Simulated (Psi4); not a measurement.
**BPH₄: single-point calculation**

The run: single-point calculation of BPH₄. Method and program: TPSSh/cc-pVTZ, RKS (Psi4 1.11).

The geometry comes from this level: GFN2-xTB.

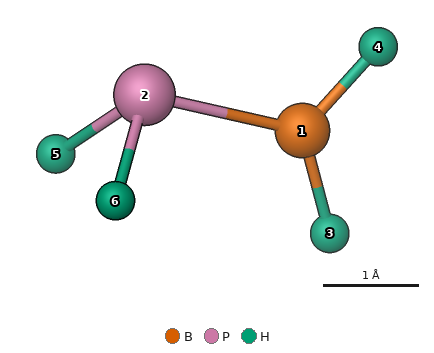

Figure 1. The structure (ball-and-stick view, seen at a tilt; atoms are numbered from 1 in the order of the input).

**Input (job.in)**
```
memory 1600 mb

molecule {
  B
  P 1 R2
  H 1 R3 2 A3
  H 1 R4 3 A4 2 D4
  H 2 R5 1 A5 4 D5
  H 2 R6 5 A6 1 D6

  R2 = 1.843581
  R3 = 1.195034
  A3 = 122.2939
  R4 = 1.18987
  A4 = 120.10823
  D4 = 179.85719
  R5 = 1.439747
  A5 = 104.93863
  D5 = 136.39751
  R6 = 1.440891
  A6 = 84.40769
  D6 = -104.24065
  units angstrom
  symmetry c1
}

set {
  basis cc-pVTZ
  puream true
  e_convergence 1e-09
  d_convergence 1e-08
  scf_type pk
  dft_radial_points 99
  dft_spherical_points 590
}

energy_value = energy("tpssh")
```

Machine: 1 thread of Intel Xeon @ 3.00GHz (Skylake/Cascade Lake), 64 GiB of memory available, shared host.

Run as:
```bash
psi4 -i job.in -o job.out -n 1
```

**Output**
```
Psi4 1.11 release

   => Loading Basis Set <=

    Name: CC-PVTZ
    Role: ORBITAL
    Keyword: BASIS

         ---------------------------------------------------------
                                   SCF
                              RKS Reference
                        1 Threads,   1525 MiB Core
         ---------------------------------------------------------

  ==> Geometry <==

    Molecular point group: c1
    Full point group: C1

    Geometry (in Angstrom), charge = 0, multiplicity = 1:

       Center              X                  Y                   Z               Mass
    ------------   -----------------  -----------------  -----------------  -----------------
         B            0.000307144653    -0.042798613542    -1.312061931969    11.009305360000
         P            0.000307144653    -0.042798613542     0.531519068031    30.973761998420
         H            0.000307144653     0.967385995663    -1.950523611699     1.007825032230
         H           -0.002258467531    -1.097284450831    -1.863282081719     1.007825032230
         H            0.962119873396     0.962208708619     0.902663219596     1.007825032230
         H           -0.972963305817     0.950555837090     0.908558110483     1.007825032230

  Running in c1 symmetry.

  Rotational constants: A =      2.87518  B =      0.43585  C =      0.41351 [cm^-1]
  Rotational constants: A =  86195.64995  B =  13066.47727  C =  12396.85148 [MHz]
  Nuclear repulsion =   46.180807136878514

  Charge       = 0
  Multiplicity = 1
  Electrons    = 24
  Nalpha       = 12
  Nbeta        = 12

  ==> Algorithm <==

  SCF Algorithm Type is PK.
  DIIS enabled.
  MOM disabled.
  Fractional occupation disabled.
  Guess Type is SAD.
  Energy threshold   = 1.00e-09
  Density threshold  = 1.00e-08
  Integral threshold = 1.00e-12

  ==> Primary Basis <==

  Basis Set: CC-PVTZ
    Blend: CC-PVTZ
    Number of shells: 46
    Number of basis functions: 120
    Number of Cartesian functions: 134
    Spherical Harmonics?: true
    Max angular momentum: 3

  ==> DFT Potential <==

   => LibXC <=

    Version 7.1.2

   => Composite Functional: TPSSH <=

    TPSSh Hyb-GGA Exchange-Correlation Functional

    Deriv               =              1
    GGA                 =           TRUE
    Meta                =           TRUE

    Exchange Hybrid     =           TRUE
    MP2 Hybrid          =          FALSE

   => Exchange Functionals <=

    0.9000   Tao, Perdew, Staroverov & Scuseria

   => Exact (HF) Exchange <=

    0.1000               HF

   => Correlation Functionals <=

    1.0000   Tao, Perdew, Staroverov & Scuseria

   => LibXC Density Thresholds  <==

    XC_HYB_MGGA_XC_TPSSH:  1.00E-15

   => Molecular Quadrature <=

    Radial Scheme          =       TREUTLER
    Pruning Scheme         =           NONE
    Nuclear Scheme         =       TREUTLER

    Blocking Scheme        =         OCTREE
    BS radius alpha        =              1
    Pruning alpha          =              1
    Radial Points          =             99
    Spherical Points       =            590
    Total Points           =         335231
    Total Blocks           =           2455
    Max Points             =            256
    Max Functions          =            120
    Weights Tolerance      =       1.00E-15

  ==> Integral Setup <==

  Using in-core PK algorithm.
   Calculation information:
      Number of atoms:                   6
      Number of AO shells:              46
      Number of primitives:            118
      Number of atomic orbitals:       134
      Number of basis functions:       120

      Integral cutoff                 1.00e-12
      Number of threads:                 1

  Performing in-core PK
  Using 52714860 doubles for integral storage.
  We computed 572700 shell quartets total.
  Whereas there are 584821 unique shell quartets.

  ==> DiskJK: Disk-Based J/K Matrices <==

    J tasked:                  Yes
    K tasked:                  Yes
    wK tasked:                  No
    Memory [MiB]:             1029
    Schwarz Cutoff:          1E-12

  Cached 4.4% of DFT collocation blocks in 0.113 [GiB].

  Minimum eigenvalue in the overlap matrix is 1.7716920644E-03.
  Reciprocal condition number of the overlap matrix is 3.0494263304E-04.
    Using symmetric orthogonalization.

  ==> Pre-Iterations <==

  SCF Guess: Superposition of Atomic Densities via on-the-fly atomic UHF (no occupation information).

   -------------------------
    Irrep   Nso     Nmo
   -------------------------
     A        120     120
   -------------------------
    Total     120     120
   -------------------------

  ==> Iterations <==

                        Total Energy        Delta E     RMS |[F,P]|

   @RKS iter SAD:  -368.15400917696019   -3.68154e+02   0.00000e+00
   @RKS iter   1:  -368.49515226297598   -3.41143e-01   3.53675e-03 DIIS/ADIIS
   @RKS iter   2:  -368.49908830179254   -3.93604e-03   3.20892e-03 DIIS/ADIIS
   @RKS iter   3:  -368.59680912258000   -9.77208e-02   5.61359e-04 DIIS/ADIIS
   @RKS iter   4:  -368.60031918448976   -3.51006e-03   1.24325e-04 DIIS/ADIIS
   @RKS iter   5:  -368.60048747947451   -1.68295e-04   2.65145e-05 DIIS
   @RKS iter   6:  -368.60049444401096   -6.96454e-06   4.98626e-06 DIIS
   @RKS iter   7:  -368.60049463884167   -1.94831e-07   1.44527e-06 DIIS
   @RKS iter   8:  -368.60049465888119   -2.00395e-08   3.17421e-07 DIIS
   @RKS iter   9:  -368.60049466006961   -1.18843e-09   3.42264e-08 DIIS
   @RKS iter  10:  -368.60049466008320   -1.35856e-11   5.17559e-09 DIIS
  Energy and wave function converged.

  ==> Post-Iterations <==

   Electrons on quadrature grid:
      Ntotal   =   24.0000000439 ; deviation = 4.394e-08

    Orbital Energies [Eh]
    ---------------------

    Doubly Occupied:

       1A    -76.929903     2A     -6.728193     3A     -6.471595
       4A     -4.622205     5A     -4.620979     6A     -4.616208
       7A     -0.634771     8A     -0.487640     9A     -0.372414
      10A     -0.362832    11A     -0.337614    12A     -0.233596

    Virtual:

      13A     -0.115740    14A      0.029375    15A      0.032579
      16A      0.073128    17A      0.111987    18A      0.131063
      19A      0.140107    20A      0.157553    21A      0.176686
      22A      0.215394    23A      0.225249    24A      0.259284
      25A      0.270219    26A      0.276886    27A      0.342260
      28A      0.363578    29A      0.363850    30A      0.377344
      31A      0.413899    32A      0.440055    33A      0.515807
      34A      0.562930    35A      0.593047    36A      0.602891
      37A      0.625188    38A      0.675908    39A      0.700532
      40A      0.776441    41A      0.786898    42A      0.891904
      43A      0.909063    44A      0.924086    45A      0.927619
      46A      1.005915    47A      1.066937    48A      1.117498
      49A      1.131212    50A      1.203391    51A      1.252861
      52A      1.272413    53A      1.278794    54A      1.323632
      55A      1.338999    56A      1.372233    57A      1.409573
      58A      1.449667    59A      1.467279    60A      1.482332
      61A      1.555182    62A      1.568981    63A      1.604533
      64A      1.712230    65A      1.727005    66A      1.768964
      67A      1.812622    68A      1.815203    69A      1.859888
      70A      1.953813    71A      1.962544    72A      2.025198
      73A      2.032653    74A      2.084431    75A      2.148591
      76A      2.246647    77A      2.396945    78A      2.405559
      79A      2.420365    80A      2.504823    81A      2.554658
      82A      2.684005    83A      2.852381    84A      2.899468
      85A      2.987624    86A      3.135310    87A      3.293377
      88A      3.358888    89A      3.365996    90A      3.382398
      91A      3.438252    92A      3.590335    93A      3.597694
      94A      3.696478    95A      3.707592    96A      3.765529
      97A      3.806264    98A      3.832452    99A      3.870127
     100A      3.977517   101A      4.018500   102A      4.036733
     103A      4.091550   104A      4.102360   105A      4.139441
     106A      4.182624   107A      4.255143   108A      4.261767
     109A      4.348532   110A      4.384632   111A      4.441090
     112A      4.495788   113A      4.575269   114A      4.658954
     115A      4.765205   116A      4.794140   117A      5.012223
     118A      5.289145   119A      5.743302   120A      8.621084

    Final Occupation by Irrep:
              A
    DOCC [    12 ]
    NA   [    12 ]
    NB   [    12 ]

  @RKS Final Energy:  -368.60049466008320

   => Energetics <=

    Nuclear Repulsion Energy =             46.1808071368785136
    One-Electron Energy =                -598.9840922230649767
    Two-Electron Energy =                 210.2098963328462844
    DFT Exchange-Correlation Energy =     -26.0071059067430888
    Empirical Dispersion Energy =           0.0000000000000000
    VV10 Nonlocal Energy =                  0.0000000000000000
    Total Energy =                       -368.6004946600832568

Computation Completed

Properties will be evaluated at   0.000000,   0.000000,   0.000000 [a0]

Properties computed using the SCF density matrix

 Multipole Moments:

 ------------------------------------------------------------------------------------
     Multipole            Electronic (a.u.)      Nuclear  (a.u.)        Total (a.u.)
 ------------------------------------------------------------------------------------

 L = 1.  Multiply by 2.5417464519 to convert [e a0] to [Debye]
 Dipole X            :          0.0098855           -0.0125702           -0.0026847
 Dipole Y            :         -1.4711645            1.7515755            0.2804110
 Dipole Z            :          0.8743380           -1.1151425           -0.2408045
 Magnitude           :                                                    0.3696273

 ------------------------------------------------------------------------------------

	total time  =         58 seconds =       0.97 minutes

    Psi4 run time: 0:00:58.62
```

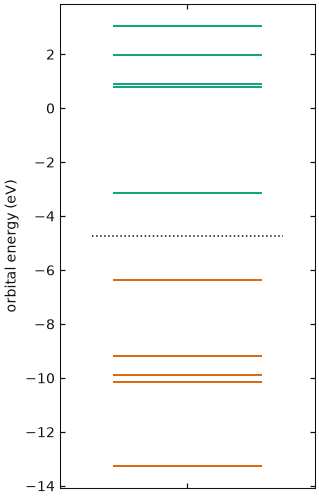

Figure 2. Orbital energies near the frontier; the dotted line parts filled from empty levels, and levels within 0.02 eV of each other stand side by side. Highest filled −6.36 eV, lowest empty −3.15 eV, 3.21 eV apart.

**Key numbers**

| quantity | value |
| --- | --- |
| outcome | converged |
| total energy | −368.600495 hartree |
| basis functions | 120 |
| HOMO | −6.36 eV |
| LUMO | −3.15 eV |
| dipole moment | 0.94 D |
| wall time | 60 s |
| peak memory | 0.94 GiB |
